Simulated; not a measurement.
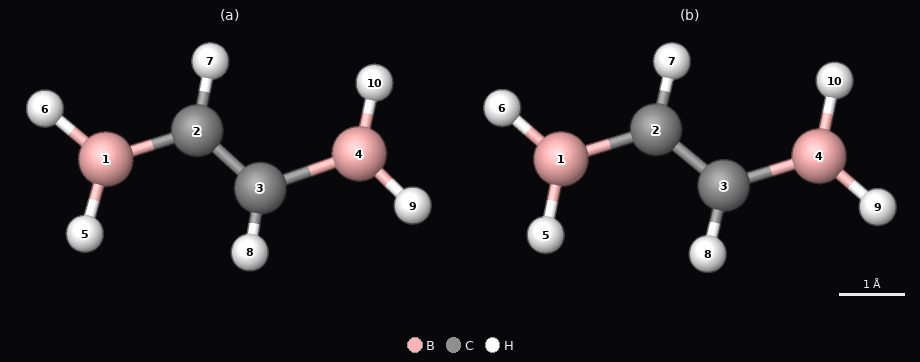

The structure of C₂H₆B₂ (coarse preliminary run) before (left) and after (right) a relaxation, at one scale.

Style: ball-and-stick. Shown face on.

The start comes from a force field.

All numbers below come from RKS PBE-D4/def2-SVP. Set-up: force threshold 0.03 eV/Å; at most 200 steps.

### What changed between the two?

The atom that moves furthest after the best rigid fit is H9 (0.082 Å). Largest moves by element: H 0.082 Å, B 0.075 Å, C 0.074 Å. Some distances before and after: C3–B4 1.646 → 1.560 Å, C3–H8 1.022 → 1.108 Å, B4–H10 1.136 → 1.218 Å, B1–C2 1.499 → 1.560 Å. Among the angles between lasting bonds that change: C2–C3–H8 123.1° → 116.5°, C3–B4–H9 115.4° → 121.4°, H5–B1–H6 114.3° → 119.5°. After 4 geometry steps the energy has fallen by 49.3 kJ/mol. Largest force component: 5.1 eV/Å at the start, 0.023 eV/Å at the end.

Cost: a run of the calculation behind this (10 atoms in its input) needed 7 s on 2 threads of Arm Neoverse V1. Launch command: `dft run in.yaml --threads 2 --pin off --events-out ev --progress --plain --max-ram 4352MiB`. The host was shared, and the program was a development build.
